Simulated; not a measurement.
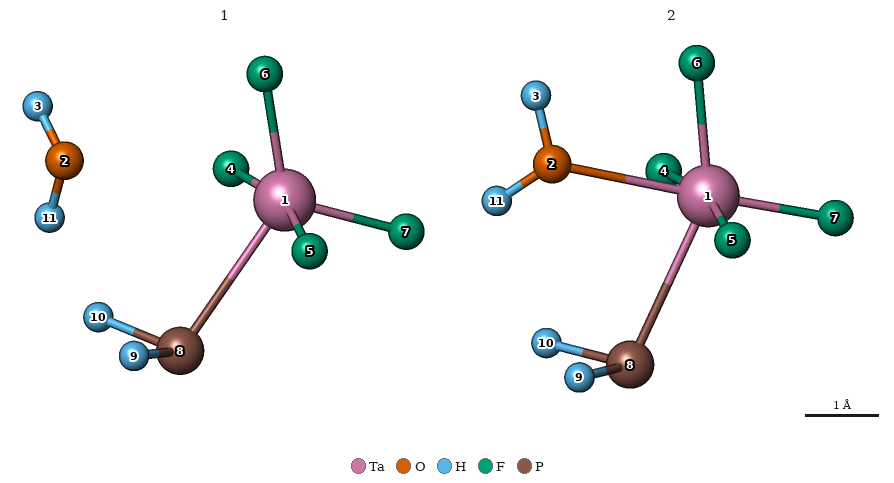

Two geometries of TaPH4OF4, drawn at one scale. One is the start of a relaxation, the other its converged end. The picture is a ball-and-stick view, seen face on.

Level of theory: RKS PBE0/def2-SVP. (no spin polarisation; force threshold 0.03 eV/Å; at most 50 steps)

Which of the two is the end point?

Answer. Structure 2 is the relaxed one. The run was meant to prepare an end point of a later path (reaction) calculation, from a guessed geometry; whether the relaxed structure still is that end point isn't judged here. Over 9 geometry steps the energy falls by 0.632 eV. The largest force component goes from 0.74 to 0.023 eV/Å. The atom that moves furthest after the best rigid fit is H3 (0.78 Å). By element the largest moves are H 0.78 Å, O 0.61 Å, F 0.37 Å, Ta 0.33 Å, P 0.20 Å. Among the contacts that change: Ta1–O2 3.207 → 2.276 Å, Ta1–H3 3.653 → 2.823 Å, Ta1–H11 3.255 → 2.920 Å, Ta1–P8 2.526 → 2.570 Å. New bonds form, among them: Ta1–O2 (3.21 → 2.28 Å). Among the angles between lasting bonds that change: F6–Ta1–P8 134.9° → 149.6°, F6–Ta1–F7 118.4° → 108.6°, H3–O2–H11 104.4° → 110.4°. The run took 57 s on 4 threads of Intel(R) Xeon(R) Platinum 8259CL CPU @ 2.50GHz (Skylake/Cascade Lake), with other jobs on the host, peak memory 0.44 GiB.
